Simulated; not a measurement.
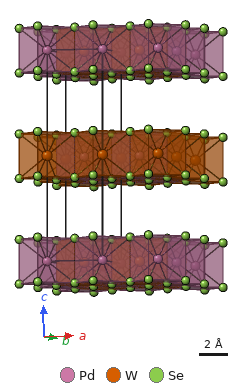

Starting structure of solid PdWSe4 (a generated structure, set up in I4/mmm) (coarse preliminary run). The picture is a polyhedral view of the conventional cell (2 times the calculation's cell), repeated 2 × 2 × 1 with one cell outlined, seen from a free direction. Lengths and directions refer to the drawn axes.

Theory: DFT PBE, scalar-relativistic, plane waves, PAW.

Input file:
```yaml
crystal:
  lattice:
    - [0.0, -4.3224668983, 0.0]
    - [4.3224668983, 0.0, 0.0]
    - [-2.1612334491, 2.1612334491, 7.81569452]
  atoms:
    - { symbol: Pd, position: [0.0, 0.0, 0.0] }
    - { symbol: W, position: [0.5, 0.5, 0.0], spin: 0.23 }
    - { symbol: Se, position: [0.3944370691, 0.8944370691, 0.7888741381] }
    - { symbol: Se, position: [0.8944370691, 0.3944370691, 0.7888741381] }
    - { symbol: Se, position: [0.6055629309, 0.1055629309, 0.2111258619] }
    - { symbol: Se, position: [0.1055629309, 0.6055629309, 0.2111258619] }
basis:
  ecutwfc: 420
kpoints:
  mp_grid: { grid: [4, 4, 4] }
hamiltonian:
  xc: pbe
scf:
  occupations: { method: gaussian, width: 0.1 }
  lower_state_search: "off"
output:
  forces: true
  stress: true
  eigenvalues: true
  populations: true
magnetization:
  spin_polarized: true
relax:
  adjacent_minimum: "off"
  f_tol: 0.04
  max_steps: 70
  cell: { stress_tol: 0.4 }
```

Run as
```bash
dft run input.yaml --threads 1 --pin off --max-ram 2560MiB --backend cpu --events-out ev --progress --plain --runs-dir out
```

Where does the relaxation end?

Answer. Over 1 accepted move (3 points after the start) the energy falls by 2.8 meV per cell of the calculation. Largest force component: 0.00095 eV/Å at the start, 0.016 eV/Å at the end. The pressure goes from 0.36 to −0.08 GPa. The line search rejected the trial step at point 1 of the run. The SCF was repeated once at an unchanged geometry on a basis and grid sized afresh for the cell, which shifted the energy by 0.1 meV per cell of the calculation at most. No atom moves by more than 0.005 Å relative to the cell. Cell: a = b 4.322 → 4.340 Å (+0.4 %), c 15.631 → 15.566 Å (−0.4 %). Volume +0.4 %. The space group stays I4/mmm (No. 139).

Step by step:

| step | E − E(0), meV/atom | largest force component, eV/Å | pressure, GPa | volume, Å³/atom | note |
| --- | --- | --- | --- | --- | --- |
| 0 | 0.00 | 0.0010 | 0.36 | 24.338 |  |
| 1 | 0.19 | 0.0346 | -0.43 | 24.687 | rejected |
| 2 | -0.46 | 0.0161 | -0.08 | 24.429 |  |
| 3 | -0.47 | 0.0161 | -0.08 | 24.429 | same geometry, new basis |

Final geometry:

```xyz
6
Lattice="0.0000 -4.3396 0.0000 4.3396 0.0000 0.0000 -2.1698 2.1698 7.7830" Properties=species:S:1:pos:R:3 pbc="T T T"
Pd    2.1698   -2.1698    7.7830
W     0.0000    0.0000    7.7830
Se    2.1698    0.0000    6.1393
Se    0.0000   -2.1698    6.1393
Se    0.0000   -2.1698    1.6437
Se    2.1698    0.0000    1.6437
```

Limits of the set-up: layers or molecules are held without a dispersion correction, so their spacing is unreliable.

Time and hardware: the PBE cell relaxation behind this (6 atoms in its input) took 3.2 min on one thread of Intel Xeon at 2.5 GHz (Skylake/Cascade Lake), with a peak memory of 0.58 GiB. The host was shared, and the program was a development build.
